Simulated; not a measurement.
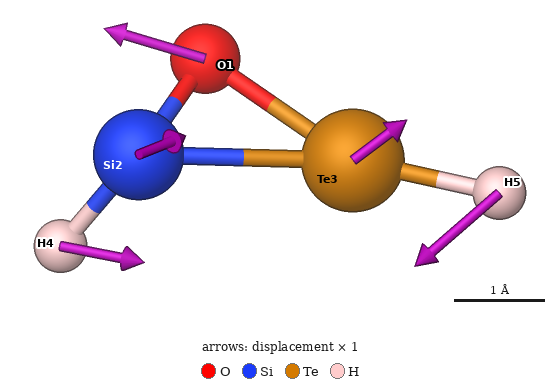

A relaxation of SiH2TeO. The starting structure is drawn; purple arrows show the displacements, at their true length. The two geometries are superimposed by the best rigid fit.

A ball-and-stick model, seen at a tilt.

These are results of RKS PBE-D4/def2-SVP, not measurements. (force threshold 0.03 eV/Å; at most 250 steps)

### Describe the change and its energy.

Over 15 geometry steps the energy falls by 107.8 kcal/mol. The largest force component goes from 3.6 to 0.0034 eV/Å. H5 moves most after the best rigid fit: 1.27 Å. By element the largest moves are H 1.27 Å, O 1.19 Å, Si 0.80 Å, Te 0.76 Å. Among the contacts that change: O1–Te3 2.101 → 3.591 Å, O1–Si2 1.638 → 1.554 Å, Si2–Te3 2.411 → 2.483 Å, Si2–H4 1.479 → 1.508 Å. Bond angles that change, for instance: Si2–Te3–H5 160.2° → 89.6°, O1–Si2–Te3 58.9° → 124.0°, Te3–Si2–H4 120.2° → 110.7°. Cost: 9.5 s on 2 threads of Intel Xeon 6975P-C (shared host).
